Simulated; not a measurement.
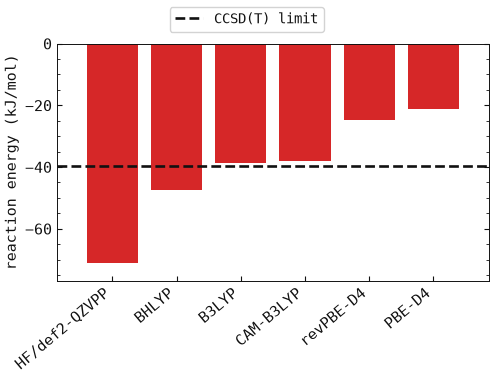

Electronic reaction energy of CH₆BClSi (B[SiH2]CCl) + PH₃ (P) → CH₆ClPSi (P[SiH2]CCl) + BH₃ (B) (SMILES in brackets) at several levels (functionals in def2-TZVPP unless a basis is named), isolated molecules at PBE0-D4 triple-zeta geometries, minima by their frequencies, no zero-point or thermal terms. The line is frozen-core CCSD(T) at the basis limit (MP2 extrapolated from triple and quadruple zeta, plus CCSD(T) less MP2 in a smaller set). No dispersion term is added to BHLYP, B3LYP and CAM-B3LYP.

Question: What do zero-point energy and temperature add?

Answer: Zero-point change −2.6 kJ/mol; at 298.15 K and 1 bar the CCSD(T) limit plus thermal terms gives an enthalpy of reaction of −40.2 and a free energy of −41.1 kJ/mol (harmonic PBE0-D4 modes, ideal gas).

Question: What range do the values span, the line included?

Answer: From −71.3 kJ/mol (HF/def2-QZVPP) to −21.1 kJ/mol (PBE-D4).

Known limits of this run: one conformer of each flexible molecule.
